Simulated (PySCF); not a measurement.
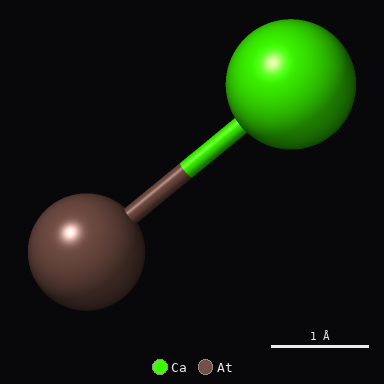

A diatomic species, drawn at its revPBE/def2-SVP bond length. The species has charge +1 and is a spin singlet. Program: PySCF 2.14.0; Ca def2-SVP, At def2-SVP with ECP60; scalar-relativistic core potentials.

Give the equilibrium distance, the harmonic wavenumber and the dissociation energy to ground-configuration atoms with CCSD(T)/def2-SVP; CCSD/def2-SVP; MP2/def2-SVP; PBE/def2-SVP; revPBE/def2-SVP.

The species is CaAt⁺.

```
           level  r_e (Å)  ω_e (cm⁻¹)  D_e (eV)
CCSD(T)/def2-SVP    2.858         249      2.44
   CCSD/def2-SVP    2.858         250      2.38
    MP2/def2-SVP    2.850         252      2.48
    PBE/def2-SVP    2.781         264      3.27
 revPBE/def2-SVP    2.794         260      3.13
```
